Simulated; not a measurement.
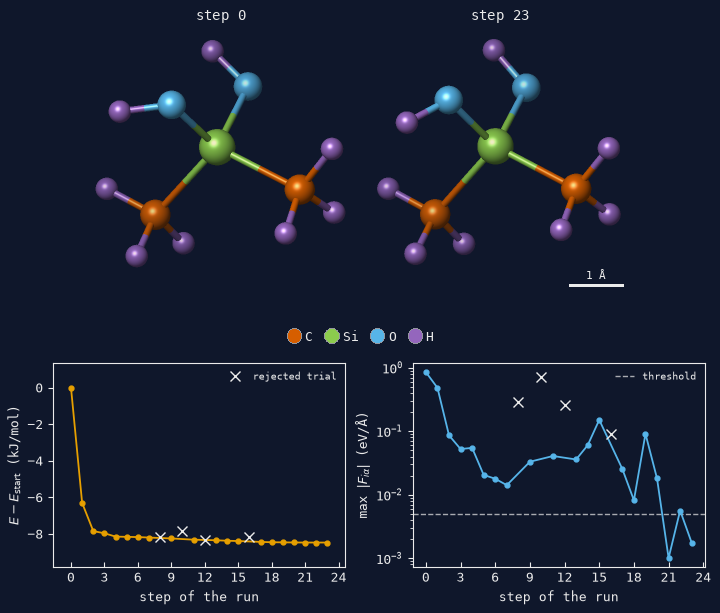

First and last geometry of a relaxation of C2H8O2Si, with the history of the run. A ball-and-stick model, seen at a tilt.

The start comes from PBE-D4/def2-SVP.

The calculation used an electronic-structure code, RKS PBE0-D4/def2-TZVP. Settings: force threshold 0.005 eV/Å; at most 150 steps.

> Did the run converge, and what did it change?

It converged. The energy falls by 8.47 kJ/mol in 19 accepted moves (23 points after the start). The largest force component goes from 0.85 to 0.0018 eV/Å. The line search rejected the trial steps at points 8, 10, 12, 16 of the run, counted from 0. The largest move after the best rigid fit is that of an H atom, 0.35 Å. Largest moves by element: H 0.35 Å, O 0.19 Å, C 0.05 Å, Si 0.04 Å. Among the contacts that change: O–Si 1.685 → 1.644 Å, C–Si 1.887 → 1.866 Å, C–H 1.109 → 1.093 Å, H–O 0.972 → 0.958 Å. Bond angles that change, for instance: O–Si–O 110.0° → 106.7°, Si–O–H 114.4° → 117.4°, C–Si–O 109.0° → 111.7°. Among other motions, groups turn about O–Si by about 40°. The run took 75 s on 4 threads of Arm Neoverse V2, with other jobs on the host.

| step | E − E(0), kJ/mol | largest force component, eV/Å | note |
| --- | --- | --- | --- |
| 0 | 0.00 | 0.8507 |  |
| 1 | -6.30 | 0.4822 |  |
| 2 | -7.84 | 0.0862 |  |
| 3 | -7.96 | 0.0524 |  |
| 4 | -8.15 | 0.0547 |  |
| 5 | -8.16 | 0.0205 |  |
| 6 | -8.17 | 0.0178 |  |
| 7 | -8.20 | 0.0142 |  |
| 8 | -8.18 | 0.2861 | rejected |
| 9 | -8.25 | 0.0331 |  |
| 10 | -7.81 | 0.7072 | rejected |
| 11 | -8.31 | 0.0407 |  |
| 12 | -8.30 | 0.2556 | rejected |
| 13 | -8.34 | 0.0359 |  |
| 14 | -8.37 | 0.0602 |  |
| 15 | -8.39 | 0.1508 |  |
| 16 | -8.19 | 0.0908 | rejected |
| 17 | -8.43 | 0.0254 |  |
| 18 | -8.45 | 0.0082 |  |
| 19 | -8.46 | 0.0911 |  |
| 20 | -8.47 | 0.0181 |  |
| 21 | -8.47 | 0.0010 |  |
| 22 | -8.47 | 0.0056 |  |
| 23 | -8.47 | 0.0018 |  |
